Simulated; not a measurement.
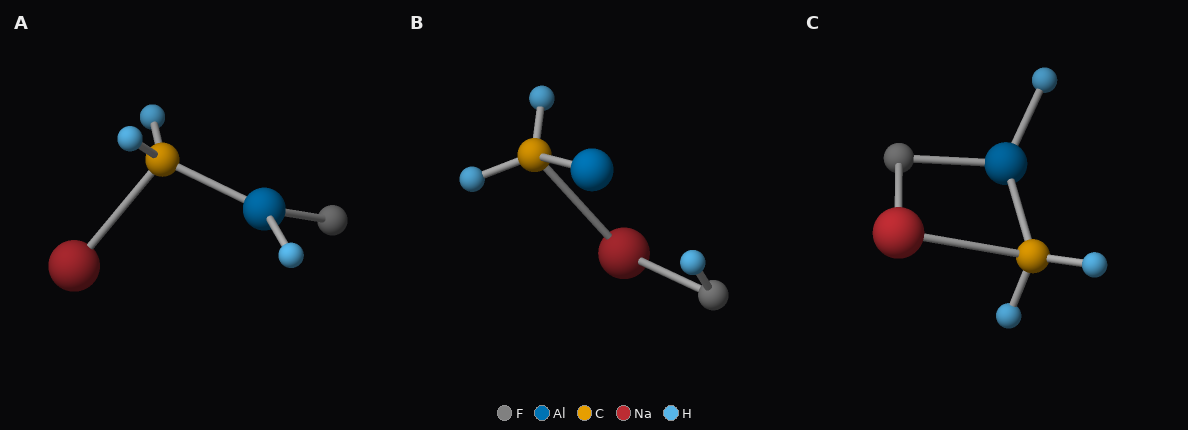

3 stationary structures of one formula. Geometries: PBE-D4/def2-SVP. Electronic energies: PBE-D4/def2-SVP, without zero-point energy. No frequency run is at hand to confirm each as a minimum. Each is one conformer, not always the lowest.

Which structure is the most stable?

C is lowest (C1); A lies 2.9 kcal/mol above it (C1), B lies 52.5 kcal/mol above it.

Cost: 3 timed runs behind this (inputs of 7 atoms) took 28 to 54 s of wall time each, on 2 threads of Arm Neoverse V1. The hosts were shared, and the program was a development build.
